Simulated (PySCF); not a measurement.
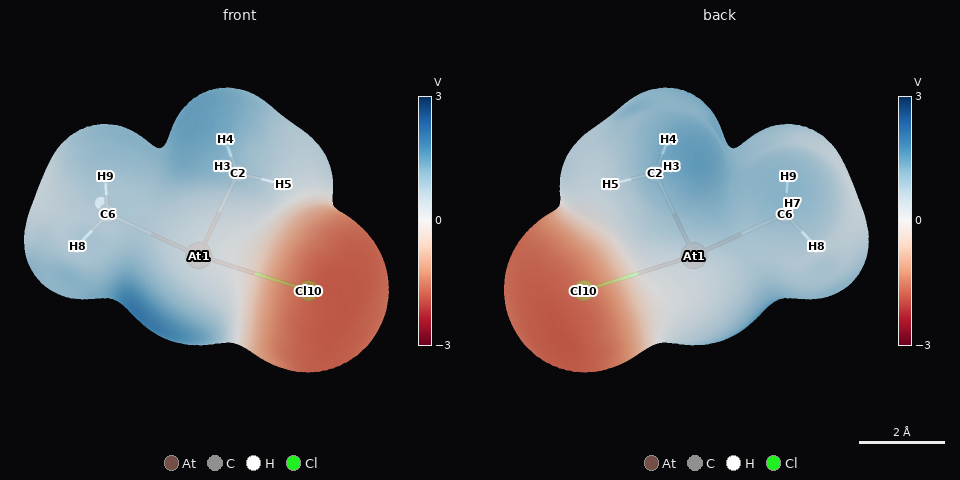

Figure 1: C$_{2}$H$_{6}$AtCl (At(CH3)2(Cl)). The electrostatic potential painted on the density surface at 0.002 e/bohr³, seen from the front and from behind; the colour scale runs from red (negative) to blue (positive).

Core potentials replace the inner electrons of At.

Method: PySCF 2.14.0, RKS BP86, At def2-SVP with ECP60, C def2-SVP, H def2-SVP, Cl def2-SVP; non-relativistic Hamiltonian with scalar-relativistic core potentials where named; density fitting.

The calculation's input:

```
mol = gto.M(atom='''
At    -0.25551     0.32249    -0.01680
C      2.01589     0.39030    -0.23870
H      2.23496     0.75396    -1.25772
H      2.40353     1.05526     0.55248
H      2.25134    -0.67875    -0.08336
C     -0.30080     2.67739    -0.38399
H      0.10176     2.88924    -1.39189
H     -1.36582     2.97280    -0.31876
H      0.29127     3.17594     0.40587
Cl     0.14880    -2.35794     0.36045''',
    basis={'At': 'def2-SVP', 'C': 'def2-SVP', 'H': 'def2-SVP', 'Cl': 'def2-SVP'},
    ecp={'At': 'def2-SVP'},
    charge=0, spin=0)
mf = dft.RKS(mol, xc='B88,P86')
mf.grids.atom_grid = (75, 302)  # f atoms: at least (60, 302), unpruned
mf = mf.density_fit()  # At def2-universal-JKFIT, C def2-universal-JKFIT, H def2-universal-JKFIT, Cl def2-universal-JKFIT
mf.conv_tol = 1e-09; mf.max_cycle = 55
mf.kernel(dm0)
```

Launched as:

```sh
OMP_NUM_THREADS=2 python run.py
```

**Where is the surface potential most negative and most positive?**

The most negative region (about −1.8 V) lies over Cl10, the most positive (about +2.0 V) over At1.

**What dipole moment does the calculation give?**

Its dipole moment is 5.64 D.

The PySCF run behind this (10 atoms in its input) needed 13 s (wall time) on 2 threads of Arm Neoverse V2. The host was shared, so the time is rough.
